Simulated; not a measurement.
**A hypothetical structure for DyTi**

This structure for DyTi is made up. Its elements were placed in a known structure type with a cell scaled to their sizes. What cell does the guess relax to, and how far off was it?

Main program and level: unnamed code; DFT, PBEsol, plane-wave PAW, default files, scalar-relativistic, ferromagnetic start, cell and ions relaxed at zero pressure, in the first sound run; inputs show where later runs differ.

In doubt: a part-filled 4f shell, where there is one, can sit in one of many states, so energies may not be the lowest and differences between runs may mislead; derivatives with an open 4f shell can jump between states, which bears on forces and vibrations.

## Step 1: The structure

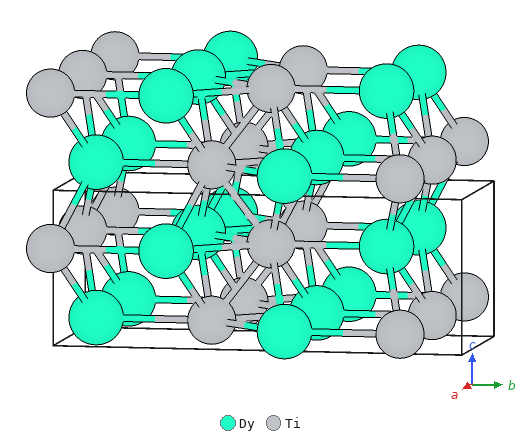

The starting structure, seen slightly off an axis (dysprosium teal, titanium light grey). 2×1×2 cells are drawn. This picture shows the conventional cell, with its axes. Some periodic images of atoms are drawn too.

## Step 2: Relaxation of the guess

The guessed cell has no reason to be at equilibrium. It is relaxed with the atoms, within the space group of the guess.

input.yaml

```yaml
crystal:
  lattice:
    - [2.1365, -5.398, 0.0]
    - [2.1365, 5.398, 0.0]
    - [0.0, 0.0, 4.053]
  atoms:
    - { symbol: Dy, position: [0.3552, 0.6448, 0.75], spin: 5.0 }
    - { symbol: Dy, position: [0.6448, 0.3552, 0.25], spin: 5.0 }
    - { symbol: Ti, position: [0.0725, 0.9275, 0.75], spin: 1.0 }
    - { symbol: Ti, position: [0.9275, 0.0725, 0.25], spin: 1.0 }
magnetization:
  spin_polarized: true
kpoints:
  mp_grid: { grid: [7, 7, 7] }
scf:
  occupations: { method: fermi_dirac, width: 0.05 }
hamiltonian:
  xc: pbesol
  pseudopotentials: { kind: paw }
relax:
  f_tol: 0.015
  max_steps: 70
  cell: {}
output:
  forces: true
  stress: true
```

Started as:

```console
$ dft run input.yaml --threads 4 --pin off --max-ram 10240MiB --backend cpu --events-out ev --progress --plain --runs-dir out
```

Numbers of over 12 decimals in the logs are rounded to 6 here.

Output:

```text
Engine: dft, x86_64-unknown-linux-gnu
Pseudopotentials: kind: paw
Pseudopotential: Dy, paw, valence charge 20, recommended cutoff 420 eV (normal), Dy.paw
Pseudopotential: Ti, paw, valence charge 12, recommended cutoff 420 eV (normal), Ti.paw
Functional definition: PBEsol
  exchange = pbesol_x
  correlation = pbesol_c
Crystal: 4 atoms, lattice volume = 93.485 Å³
Basis set: ecut = 420 eV, 1833 PW (Γ), exchange–correlation on 80×80×60 points (8 copies of the dense FFT grid, shifted against one another)
Bands: 46, of which v1, the nominal top of the filled ones, is band 32 counted from 1 (31 counted from 0)
Symmetry: 8 space group operations
Space group: Cmcm (ITA 63), of the structure as read, at distance tolerance 4.5e-5 Å
Magnetic group: BNS 63.457 (UNI 555), of the structure as read, at distance tolerance 4.5e-5 Å
k-points: 64 of 343
Non-local potential: Dy, projectors of the file, l = 0: 3, l = 1: 2, l = 2: 2, l = 3: 3
Non-local potential: Ti, projectors of the file, l = 0: 3, l = 1: 2, l = 2: 3, l = 3: 1
PAW form: soft (Blöchl's): semilocal exchange-correlation on the pseudo side does not see the compensation charge
PAW frozen core: Dy, regenerated for the run's functional, and the local potential with it (the file was generated under x = pbe(κ = 0.804, μ = 0.219515), c = pbe(β = 0.066725))
PAW frozen core: Ti, regenerated for the run's functional, and the local potential with it (the file was generated under x = pbe(κ = 0.804, μ = 0.219515), c = pbe(β = 0.066725))
PAW one-centre angular grid: Dy, 590 points (default); XC on 64 Gauss nodes
PAW one-centre angular grid: Ti, 590 points (default); XC on 64 Gauss nodes
Initial density: superposition of atomic densities (chi_scale 0.1, normalization cell)
Starting moments: Σ|m| = 12 μB on 4 of 4 sites
Initial wavefunctions: pseudopotential atomic-orbital guess
Functional: x = pbesol(κ = 0.804, μ = 0.123457), c = pbesol(β = 0.046)
SCF iter   1: F=—  HF=-25937.665702 eV  |F-HF|=—  |Δ(HF+E_count)|=         —  Δρ=3.70e-2 (↑2.62e-2 ↓3.70e-2)  dr2=4.99e0  dr2_m=3.01e-1  M=10.972 μB ∫|m|=10.973 μB  β_m=0.30  ethr=3.10e-3  ⟨swp⟩=5.8  Hψ=21448  notcnv=0
Mixer restart at iter 1: flushing history
preconditioner: auto → Kerker (q_TF=auto, 2.561 Å⁻¹)  [metal: Δε(μ)=0.000 eV  Ē_g=8.669 eV  σ=0.050 eV  W_gap=0.00  n_scr=26 (ndim 8)  ℏωp=25.5 eV  f_vac=0.000  D(μ)=35.73/eV (n_scr^D=928)]
spin=Collinear: Kerker preconditioning applied to the charge; magnetization (m = ρ↑ − ρ↓) channel mixes plain (no charge-response kernel on spin).
SCF iter   2: F=—  HF=-25937.857234 eV  |F-HF|=—  |Δ(HF+E_count)|=   1.92e-1  Δρ=2.74e-2 (↑1.81e-2 ↓2.74e-2)  dr2=3.01e0  dr2_m=2.20e-1  M=10.902 μB ∫|m|=10.904 μB  β_m=0.65  ethr=3.10e-3  ⟨swp⟩=2.9  Hψ=10254  notcnv=0  defer=158
SCF iter   3: F=—  HF=-25938.581099 eV  |F-HF|=—  |Δ(HF+E_count)|=   7.24e-1  Δρ=2.35e-2 (↑1.22e-2 ↓2.35e-2)  dr2=1.37e0  dr2_m=5.24e-2  M=10.615 μB ∫|m|=10.634 μB  β_m=0.59  ethr=3.10e-3  ⟨swp⟩=3.2  Hψ=10956  notcnv=0  defer=159
SCF iter   4: F=—  HF=-25938.307958 eV  |F-HF|=—  |Δ(HF+E_count)|=   2.73e-1  Δρ=6.99e-3 (↑6.99e-3 ↓6.59e-3)  dr2=9.21e-2  dr2_m=1.46e-2  M=10.318 μB ∫|m|=10.342 μB  β_m=0.59  ethr=2.14e-3  ⟨swp⟩=4.2  Hψ=13261  notcnv=0  defer=127
SCF iter   5: F=—  HF=-25938.593009 eV  |F-HF|=—  |Δ(HF+E_count)|=         —  Δρ=1.06e-2 (↑9.13e-3 ↓1.06e-2)  dr2=1.90e-2  dr2_m=7.78e-2  M=9.860 μB ∫|m|=9.919 μB  β_m=1.00  ethr=1.44e-4  ⟨swp⟩=4.1  Hψ=13522  notcnv=0  defer=124
Mixer restart at iter 5: flushing history
SCF iter   6: F=—  HF=-25938.588987 eV  |F-HF|=—  |Δ(HF+E_count)|=   4.02e-3  Δρ=7.83e-3 (↑7.83e-3 ↓2.90e-3)  dr2=1.26e-1  dr2_m=1.46e-2  M=9.627 μB ∫|m|=9.809 μB  β_m=0.59  ethr=7.81e-5  ⟨swp⟩=3.0  Hψ=10225  notcnv=0  defer=124
SCF iter   7: F=—  HF=-25938.630262 eV  |F-HF|=—  |Δ(HF+E_count)|=   4.13e-2  Δρ=4.25e-3 (↑4.25e-3 ↓2.79e-3)  dr2=1.54e-2  dr2_m=9.36e-3  M=9.538 μB ∫|m|=9.864 μB  β_m=0.68  ethr=7.81e-5  ⟨swp⟩=3.4  Hψ=13230  notcnv=0  defer=121
SCF iter   8: F=—  HF=-25938.630302 eV  |F-HF|=—  |Δ(HF+E_count)|=   3.97e-5  Δρ=3.05e-3 (↑3.05e-3 ↓2.93e-3)  dr2=1.31e-2  dr2_m=5.06e-3  M=9.447 μB ∫|m|=9.920 μB  β_m=0.70  ethr=2.40e-5  ⟨swp⟩=2.5  Hψ=11991  notcnv=0  defer=121
SCF iter   9: F=—  HF=-25938.630024 eV  |F-HF|=—  |Δ(HF+E_count)|=   2.78e-4  Δρ=1.35e-3 (↑1.26e-3 ↓1.35e-3)  dr2=8.15e-4  dr2_m=1.24e-3  M=9.366 μB ∫|m|=10.005 μB  β_m=0.72  ethr=2.05e-5  ⟨swp⟩=2.5  Hψ=12215  notcnv=0  defer=121
SCF iter  10: F=—  HF=-25938.630435 eV  |F-HF|=—  |Δ(HF+E_count)|=   4.11e-4  Δρ=8.24e-4 (↑3.11e-4 ↓8.24e-4)  dr2=9.61e-4  dr2_m=2.41e-4  M=9.320 μB ∫|m|=10.053 μB  β_m=0.86  ethr=1.27e-6  ⟨swp⟩=2.1  Hψ=11369  notcnv=0  defer=116
SCF iter  11: F=—  HF=-25938.630497 eV  |F-HF|=—  |Δ(HF+E_count)|=   6.25e-5  Δρ=5.46e-4 (↑5.46e-4 ↓1.65e-4)  dr2=6.11e-4  dr2_m=5.19e-5  M=9.303 μB ∫|m|=10.083 μB  β_m=0.93  ethr=1.27e-6  ⟨swp⟩=2.0  Hψ=9705  notcnv=0  defer=116
SCF iter  12: F=—  HF=-25938.630714 eV  |F-HF|=—  |Δ(HF+E_count)|=   2.17e-4  Δρ=8.34e-5 (↑7.25e-5 ↓8.34e-5)  dr2=9.58e-6  dr2_m=1.85e-6  M=9.292 μB ∫|m|=10.098 μB  β_m=0.97  ethr=9.55e-7  ⟨swp⟩=2.0  Hψ=6999  notcnv=0  defer=116
SCF iter  13: F=—  HF=-25939.603298 eV  |F-HF|=—  |Δ(HF+E_count)|=         —  Δρ=1.83e-2 (↑1.81e-3 ↓1.83e-2)  dr2=4.18e-2  dr2_m=7.41e-2  M=9.372 μB ∫|m|=9.988 μB  β_m=1.00  ethr=1.50e-8  ⟨swp⟩=2.4  Hψ=10026  notcnv=0  defer=116
Mixer restart at iter 13: flushing history
SCF iter  14: F=—  HF=-25938.607657 eV  |F-HF|=—  |Δ(HF+E_count)|=   9.96e-1  Δρ=1.39e-3 (↑1.08e-3 ↓1.39e-3)  dr2=2.07e-3  dr2_m=3.64e-4  M=9.324 μB ∫|m|=9.998 μB  β_m=0.97  ethr=7.81e-5  ⟨swp⟩=3.4  Hψ=12004  notcnv=0  defer=117
SCF iter  15: F=—  HF=-25938.609842 eV  |F-HF|=—  |Δ(HF+E_count)|=   2.19e-3  Δρ=1.50e-3 (↑1.13e-3 ↓1.50e-3)  dr2=4.94e-3  dr2_m=6.24e-5  M=9.315 μB ∫|m|=10.012 μB  β_m=0.97  ethr=3.23e-6  ⟨swp⟩=3.0  Hψ=13253  notcnv=0  defer=115
SCF iter  16: F=—  HF=-25938.607307 eV  |F-HF|=—  |Δ(HF+E_count)|=   2.54e-3  Δρ=2.42e-4 (↑1.08e-4 ↓2.42e-4)  dr2=4.40e-5  dr2_m=1.68e-5  M=9.307 μB ∫|m|=10.011 μB  β_m=0.98  ethr=3.23e-6  ⟨swp⟩=2.4  Hψ=11731  notcnv=0  defer=113
SCF iter  17: F=—  HF=-25938.607350 eV  |F-HF|=—  |Δ(HF+E_count)|=         —  Δρ=1.51e-4 (↑6.41e-5 ↓1.51e-4)  dr2=1.83e-5  dr2_m=7.13e-6  M=9.301 μB ∫|m|=10.015 μB  ethr=6.87e-8  ⟨swp⟩=2.3  Hψ=9134  notcnv=0  defer=113
Mixer restart at iter 17: flushing history
SCF iter  18: F=—  HF=-25938.630743 eV  |F-HF|=—  |Δ(HF+E_count)|=         —  Δρ=6.78e-5 (↑6.78e-5 ↓4.47e-5)  dr2=5.13e-6  dr2_m=1.71e-6  M=9.293 μB ∫|m|=10.100 μB  β_m=0.98  ethr=1.50e-8  ⟨swp⟩=8.8  Hψ=16609  notcnv=0  defer=106
[...]
relax step  11: F+E_penalty+E_count = -25939.57739210 eV  Δ(F+E_penalty+E_count) = -5.257e-4 eV  max|allowed force component| = 5.208e-3 eV/Å  Δτ_max = 0.0017 Å  P = -0.012 GPa  Ω = 88.872 Å³  energy of the carried Pulay correction = +4.619e-4 eV  (11 SCF iters, dr2 threshold 3.43e-7 eV, accepted)
relax step  12: F+E_penalty+E_count = -25939.57744542 eV  Δ(F+E_penalty+E_count) = -5.331e-5 eV  max|allowed force component| = 3.417e-3 eV/Å  Δτ_max = 0.0017 Å  P = +0.023 GPa  Ω = 88.869 Å³  energy of the carried Pulay correction = +4.623e-4 eV  (9 SCF iters, dr2 threshold 2.28e-8 eV, accepted)
relax step  13: F+E_penalty+E_count = -25939.61028501 eV  Δ(F+E_penalty+E_count) = -3.284e-2 eV  max|allowed force component| = 3.027e-3 eV/Å  Δτ_max = 0.0000 Å  P = +0.741 GPa  Ω = 88.869 Å³  stress off target by 1.50e0 GPa  SCF on the basis re-selected at this cell (its energy is not comparable with the rows above)  (17 SCF iters)
relax step  14: F+E_penalty+E_count = -25939.61510605 eV  Δ(F+E_penalty+E_count) = -4.821e-3 eV  max|allowed force component| = 2.246e-2 eV/Å  Δτ_max = 0.0061 Å  P = +0.105 GPa  Ω = 89.825 Å³  energy of the carried Pulay correction = -9.142e-5 eV  (10 SCF iters, dr2 threshold 4.00e-7 eV, accepted)
relax step  15: F+E_penalty+E_count = -25939.61532558 eV  Δ(F+E_penalty+E_count) = -2.195e-4 eV  max|allowed force component| = 6.469e-3 eV/Å  Δτ_max = 0.0043 Å  P = -0.023 GPa  Ω = 89.917 Å³  energy of the carried Pulay correction = -9.973e-5 eV  (11 SCF iters, dr2 threshold 1.44e-7 eV, accepted)
iter 1 solved again at ethr=5.35e-8 eV; its pass at ethr=3.10e-3 eV (dr2=3.43e-5 eV) is discarded
SCF iter   1: F=—  HF=-25939.615430 eV  |F-HF|=—  |Δ(HF+E_count)|=         —  Δρ=4.30e-5 (↑4.19e-5 ↓4.30e-5)  dr2=2.05e-7  dr2_m=3.35e-8  M=9.413 μB ∫|m|=9.776 μB  β_m=0.65  ethr=5.35e-8  ⟨swp⟩=3.8  Hψ=40240  notcnv=0
preconditioner: auto → Kerker (q_TF=auto, 2.578 Å⁻¹)  [metal: Δε(μ)=0.001 eV  Ē_g=8.664 eV  σ=0.050 eV  W_gap=0.01  n_scr=30 (ndim 8)  ℏωp=26.0 eV  f_vac=0.000  D(μ)=15.71/eV (n_scr^D=252)]
spin=Collinear: Kerker preconditioning applied to the charge; magnetization (m = ρ↑ − ρ↓) channel mixes plain (no charge-response kernel on spin).
SCF iter   2: F=—  HF=-25939.615428 eV  |F-HF|=—  |Δ(HF+E_count)|=   1.81e-6  Δρ=1.60e-5 (↑1.52e-5 ↓1.60e-5)  dr2=5.56e-8  dr2_m=5.47e-9  M=9.413 μB ∫|m|=9.776 μB  β_m=0.65  ethr=3.21e-10  ⟨swp⟩=2.2  Hψ=9389  notcnv=0
SCF iter   3: F=—  HF=-25939.615428 eV  |F-HF|=—  |Δ(HF+E_count)|=   2.20e-7  Δρ=1.05e-6 (↑1.05e-6 ↓8.32e-7)  dr2=1.81e-9  dr2_m=2.39e-11  M=9.413 μB ∫|m|=9.776 μB  β_m=0.57  ethr=8.69e-11  ⟨swp⟩=2.0  Hψ=8775  notcnv=0
SCF iter   4: F=—  HF=-25939.615428 eV  |F-HF|=—  |Δ(HF+E_count)|=    0.00e0  Δρ=8.41e-7 (↑7.36e-7 ↓8.41e-7)  dr2=1.60e-9  dr2_m=1.34e-11  M=9.413 μB ∫|m|=9.776 μB  β_m=0.58  ethr=2.82e-12  ⟨swp⟩=3.0  Hψ=11181  notcnv=0
SCF iter   5: F=—  HF=-25939.615428 eV  |F-HF|=—  |Δ(HF+E_count)|=   2.37e-7  Δρ=5.15e-7 (↑3.37e-7 ↓5.15e-7)  dr2=1.52e-9  dr2_m=2.88e-11  M=9.413 μB ∫|m|=9.776 μB  β_m=0.79  ethr=2.49e-12  ⟨swp⟩=2.1  Hψ=9540  notcnv=0
SCF iter   6: F=—  HF=-25939.615428 eV  |F-HF|=—  |Δ(HF+E_count)|=   2.35e-9  Δρ=5.48e-7 (↑2.21e-7 ↓5.48e-7)  dr2=1.18e-9  dr2_m=5.82e-11  M=9.413 μB ∫|m|=9.776 μB  β_m=0.89  ethr=2.37e-12  ⟨swp⟩=2.3  Hψ=8741  notcnv=0
SCF iter   7: F=—  HF=-25939.615428 eV  |F-HF|=—  |Δ(HF+E_count)|=  5.89e-10  Δρ=2.02e-7 (↑8.95e-8 ↓2.02e-7)  dr2=7.54e-11  dr2_m=1.25e-11  M=9.413 μB ∫|m|=9.776 μB  β_m=0.93  ethr=1.85e-12  ⟨swp⟩=2.0  Hψ=8480  notcnv=0
SCF iter   8: F=—  HF=-25939.615428 eV  |F-HF|=—  |Δ(HF+E_count)|=  1.02e-10  Δρ=1.05e-7 (↑4.84e-8 ↓1.05e-7)  dr2=2.57e-11  dr2_m=2.42e-12  M=9.413 μB ∫|m|=9.776 μB  β_m=0.97  ethr=1.00e-12  ⟨swp⟩=2.1  Hψ=8026  notcnv=0
SCF iter   9: F=—  HF=-25939.615428 eV  |F-HF|=—  |Δ(HF+E_count)|=  3.27e-11  Δρ=7.67e-8 (↑2.79e-8 ↓7.67e-8)  dr2=4.39e-12  dr2_m=1.68e-12  M=9.413 μB ∫|m|=9.776 μB  β_m=0.98  ethr=1.00e-12  ⟨swp⟩=1.6  Hψ=6040  notcnv=0
SCF iter  10: F=—  HF=-25939.615428 eV  |F-HF|=—  |Δ(HF+E_count)|=  3.64e-12  Δρ=3.08e-8 (↑3.08e-8 ↓2.93e-8)  dr2=6.35e-12  dr2_m=4.74e-14  M=9.413 μB ∫|m|=9.776 μB  β_m=0.99  ethr=1.00e-12  ⟨swp⟩=1.0  Hψ=5888  notcnv=0
SCF iter  11: F=—  HF=-25939.615428 eV  |F-HF|=—  |Δ(HF+E_count)|=  3.64e-12  Δρ=1.23e-8 (↑9.94e-9 ↓1.23e-8)  dr2=5.11e-13  dr2_m=3.41e-14  M=9.413 μB ∫|m|=9.776 μB  β_m=1.00  ethr=1.00e-12  ⟨swp⟩=3.0  Hψ=18519  notcnv=0
SCF iter  12: F=-25939.615428 eV  HF=-25939.615428 eV  |F-HF|=4.37e-11  |Δ(HF+E_count)|=  3.64e-12  Δρ=1.83e-7 (↑2.39e-8 ↓1.83e-7)  dr2=3.44e-11  dr2_m=6.45e-12  M=9.413 μB ∫|m|=9.776 μB  ethr=1.00e-12  ⟨swp⟩=2.1  Hψ=15114  notcnv=0
SCF 16 converged in 12 iterations: F = -25939.615428 eV  dr2 = 3.44e-11
relax step  16: F+E_penalty+E_count = -25939.61542782 eV  Δ(F+E_penalty+E_count) = -1.022e-4 eV  max|allowed force component| = 6.516e-3 eV/Å  Δτ_max = 0.0000 Å  P = -0.023 GPa  Ω = 89.917 Å³  stress off target by 3.57e-2 GPa  SCF on the basis re-selected at this cell (its energy is not comparable with the rows above)  (12 SCF iters)
basis re-selected at this cell: Δ(F+E_penalty+E_count) = -1.022e-4 eV, ΔP = +0.000 GPa vs the last step (what re-selecting the basis moved, of the pressure what is left beyond the Pulay correction that the steps carried, after the strain that the cell walked since its last selection, with what the two solves' SCF thresholds leave and, on support functions, any second-order correction that the steps lacked; it is no m [...]
SCF converged after 12 iterations
Magnetization: 9.4127 μB (36.7063 up, 27.2937 down)
Absolute magnetization: 9.7763 μB (∫|ρ↑−ρ↓|, with the PAW one-centre terms)
Spin contamination: 0.3690 ħ² per cell (⟨S²⟩ above its minimum at these occupations)
Per-site moments (μB) at R_I (Å): [(4.765258, 1.264546), (4.765258, 1.264546), (-0.061019, 1.110835), (-0.061019, 1.110835)]
Free energy (F): -25939.615428 eV
Harris-Foulkes:  -25939.615428 eV  (|F-HF|=4.37e-11)
Internal energy: -25939.488170 eV  (E = F + TS)
E sigma→0 (E₀):  -25939.551799 eV
Entropy (-TS):   -0.127258 eV (-31.814 meV/atom)
Fermi energy:    13.736230 eV
--- Per-component energies (eV) ---
  E_band       = -253.124329
  E_kinetic    = 1292.083502
  E_local      = -8197.713082  (includes V_loc(G=0)·N_el)
  E_nonlocal   = 1558.001761
  E_hartree    = 3380.565778
  E_xc         = -561.296600
  E_vxc        = -668.420138  (∫ρ·V_xc dr)
  E_paw        = -15639.216775  (= ΣΔE_a)
  E_vpaw       = -998.207701  (= ΣTr[D̂ρ^β])
  E_aug_tail   = 0.000226  (compensation charges beyond the density's cutoff)
  E_ewald      = -7773.819568
  E_core_change = 1.906587  (= ΣΔE_core)
  E_smearing   = -0.127258  (= −TS)
  E_closure    = 0.000000  (closes the sum)
  Σ components = -25939.615428   (vs F -25939.615428, Δ=0.00e0)
--- Forces (eV/Å), atoms counted from 1 ---
  atom   1  Dy     0.00000000    -0.00651583     0.00000000
  atom   2  Dy    -0.00000000     0.00651583    -0.00000000
  atom   3  Ti     0.00000000     0.00164286     0.00000000
  atom   4  Ti    -0.00000000    -0.00164286    -0.00000000
  max |Σ_I F_I| component: 1.39e-17 eV/Å
--- Stress (GPa, compression-positive) ---
       -0.031923      -0.000000       0.000000
       -0.000000      -0.035714      -0.000000
        0.000000      -0.000000      -0.002196
  P = ⅓ Tr σ = -0.0233 GPa (-0.233 kbar)
--- Relaxed structure (14 steps of the walk, 14 accepted, 2 SCFs on fresh bases) ---
  F+E_penalty+E_count = -25939.61542782 eV   max|allowed force component| = 6.516e-3 eV/Å   (the final SCF, on the basis selected at the relaxed cell)
  cell:  # Å, volume = 89.9166 Å³
    - [1.574788, -6.000309, 0]
    - [1.574788, 6.000309, 0]
    - [0, 0, 4.757888]
  atoms:
    - { symbol: Dy, position: [0.333410, 0.666590, 0.750000] }
    - { symbol: Dy, position: [0.666590, 0.333410, 0.250000] }
    - { symbol: Ti, position: [0.052579, 0.947421, 0.750000] }
    - { symbol: Ti, position: [0.947421, 0.052579, 0.250000] }
```

Elapsed: 2 min, on 4 threads of Intel Xeon 6975P-C (Granite Rapids), shared host; peak memory 0.98 GiB; 7.5 min of CPU time.

Step by step:

| step | energy less that of the first step (eV) | largest force component (eV/Å) | pressure (GPa) | volume (Å³) |
| --- | --- | --- | --- | --- |
| 1 | 0.0000 | 0.4686 | 1.00 | 93.49 |
| 2 | -0.0728 | 0.1521 | 0.56 | 96.42 |
| 3 | -0.0811 | 0.0330 | 0.04 | 96.74 |
| 4 | -0.0932 | 0.1068 | -0.32 | 96.88 |
| 5 | -0.1187 | 0.1567 | -0.44 | 96.62 |
| 6 | -0.2401 | 0.1851 | -0.31 | 95.38 |
| 7 | -0.5062 | 0.2700 | -0.51 | 93.87 |
| 8 | -0.7999 | 0.1819 | -0.51 | 91.58 |
| 9 | -0.9409 | 0.0083 | 0.39 | 88.56 |
| 10 | -0.9461 | 0.0101 | -0.02 | 88.76 |
| 11 | -0.9466 | 0.0052 | -0.01 | 88.87 |
| 12 | -0.9467 | 0.0034 | 0.02 | 88.87 |
| 13* | -0.9795 | 0.0030 | 0.74 | 88.87 |
| 14 | -0.9844 | 0.0225 | 0.10 | 89.83 |
| 15 | -0.9846 | 0.0065 | -0.02 | 89.92 |
| 16* | -0.9847 | 0.0065 | -0.02 | 89.92 |

Relaxation steps marked * repeat the geometry before them on a plane-wave basis chosen anew for their cell, so energy and pressure can jump there.

The run keeps the 8 symmetry operations that it works with, so distortions that break them were not tested.

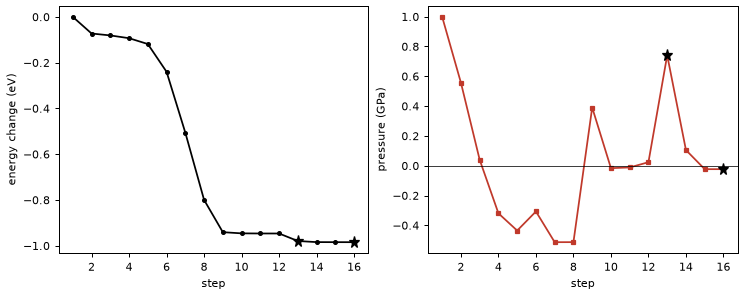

Energy and pressure along the relaxation. Stars mark steps on a basis chosen anew.

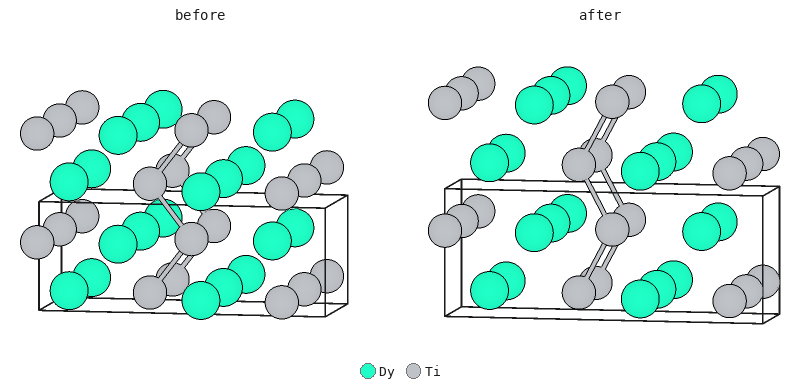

The structure before and after the relaxation, drawn at the same scale.

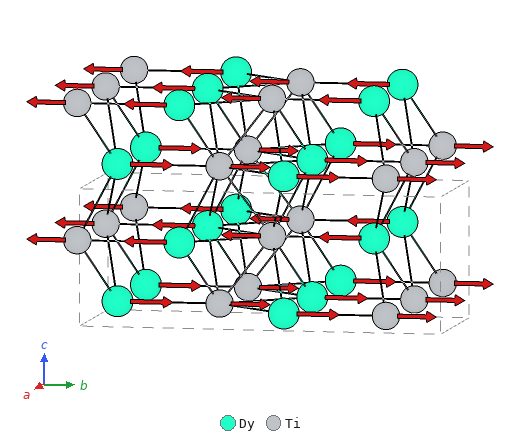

Displacements in the relaxation, exaggerated, measured against the changing cell; the longest in the cell stands for 0.26 Å. 2×1×2 conventional cells are drawn. Some periodic images of atoms are drawn too.

| cell as run | before | after | change |
| --- | --- | --- | --- |
| a (Å) | 5.805 | 6.204 | +6.9 % |
| b (Å) | 5.805 | 6.204 | +6.9 % |
| c (Å) | 4.053 | 4.758 | +17.4 % |
| γ (°) | 136.81 | 150.59 | +10.1 % |
| volume (Å³/atom) | 23.37 | 22.48 | -3.8 % |

The atoms that moved most (Å, as changes of fractional coordinates times the final cell):

| atom | dx | dy | dz | length |
| --- | --- | --- | --- | --- |
| Dy2 | 0.000 | -0.261 | 0.000 | 0.261 |
| Dy1 | 0.000 | 0.261 | 0.000 | 0.261 |
| Ti3 | 0.000 | 0.239 | 0.000 | 0.239 |
| Ti4 | 0.000 | -0.239 | 0.000 | 0.239 |

Final coordinates:

```xyz
4
Lattice="1.5748 -6.0003 0.0000 1.5748 6.0003 0.0000 0.0000 0.0000 4.7579" Properties=species:S:1:pos:R:3 pbc="T T T"
Dy    1.5748    1.9992    3.5684
Dy    1.5748   -1.9992    1.1895
Ti    1.5748    5.3693    3.5684
Ti    1.5748   -5.3693    1.1895
```

This step gave:

```yaml
free_energy: -25939.6154 eV
energy_at_zero_smearing: -25939.5518 eV
smearing_term_ts: 0.1273 eV
fermi_energy: 13.74 eV
magnetization: 9.413 μB
absolute_magnetization: 9.776 μB
site_moments: 4.765, 4.765, -0.06102, -0.06102 μB
electrons: 64
symmetry_operations: 8
pressure: -0.02328 GPa
```

[end of part 1 of 2]

[Logs are printed without paths, hosts, clocks, repeated set-up lines and the standing remarks that a program may print on its own settings, such as how far it seeks lower states.]

[Hosts, paths, dates, database ids (printed as entryN), source tags and the programs' standing remarks are cut or masked in the printed files.]
